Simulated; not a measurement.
# Atomic motion in the optical modes of Ti₂CO₂

A single layer of Ti₂CO₂ with a hexagonal cell, 4.4 Å from its lowest to its highest nuclei. Drawn are two of the zone-centre modes. The arrows give direction and relative size of each atom's displacement. Modes computed with LDA by linear response (a plane-wave cutoff of 420 eV and 18 × 18 × 1 k-points).

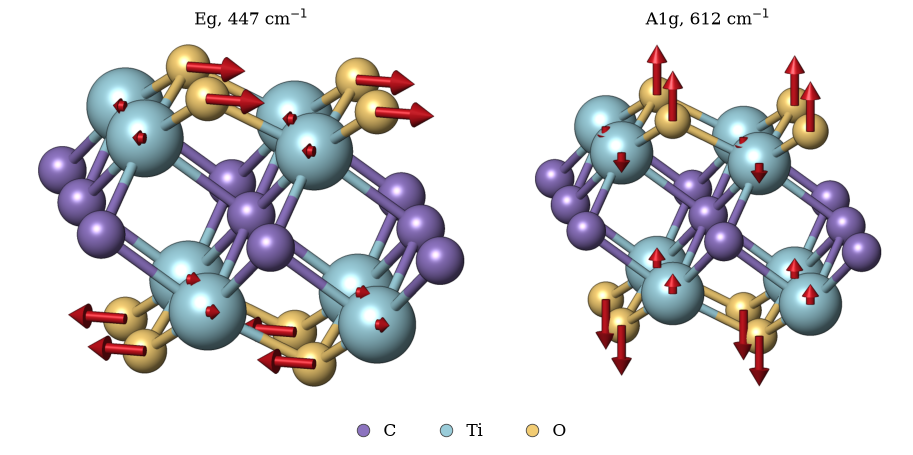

- The Eg mode at 447 cm⁻¹ is twofold, so the motion can also point elsewhere; in it the C atom stays at rest and the Ti atoms and the O atoms move. It absorbs no infrared light.
- The A1g mode at 612 cm⁻¹: the C atom stays at rest and the Ti atoms and the O atoms move. It absorbs no infrared light.

Run time: 5.5 min on 4 threads of Arm Neoverse V1, shared host (DFPT phonons, LDA, Ti2CO2, 5 atoms, k-mesh 18×18×1, cutoff 420 eV).
